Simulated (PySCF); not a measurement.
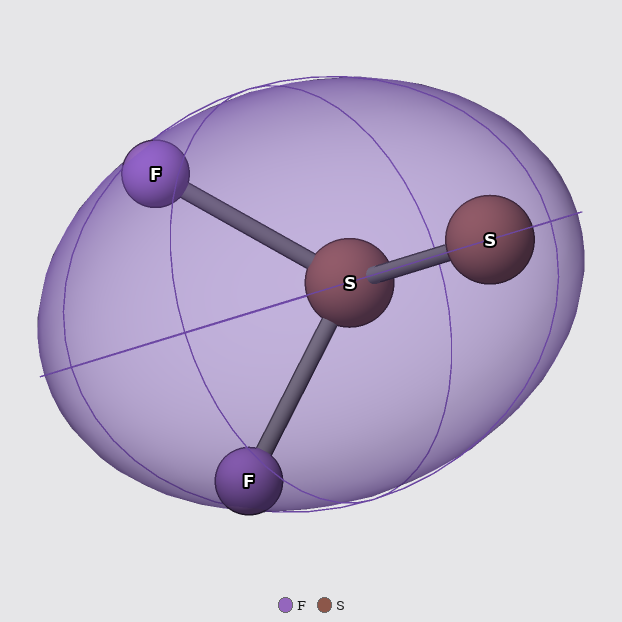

The ellipsoid shows the static dipole polarisability: its half-axes are proportional to the principal values. Computed geometry: PBE0-D3(BJ)/def2-SVP optimisation. No frequency run is at hand to confirm it as a minimum. Computed with CAM-B3LYP/def2-SVPD in benzene (IEF-PCM) (PySCF 2.14.0).

### How large and how anisotropic is the polarisability?

Principal values 40.5, 44.3, 69.9 bohr³; mean 51.6 bohr³ (7.64 Å³); anisotropy 27.7 bohr³, so the longest axis is 1.73 times the shortest.

The TDDFT CAM-B3LYP/def2-SVPD run behind this (4 atoms in its input) took 9.6 s of wall time on one thread (processor not recorded).
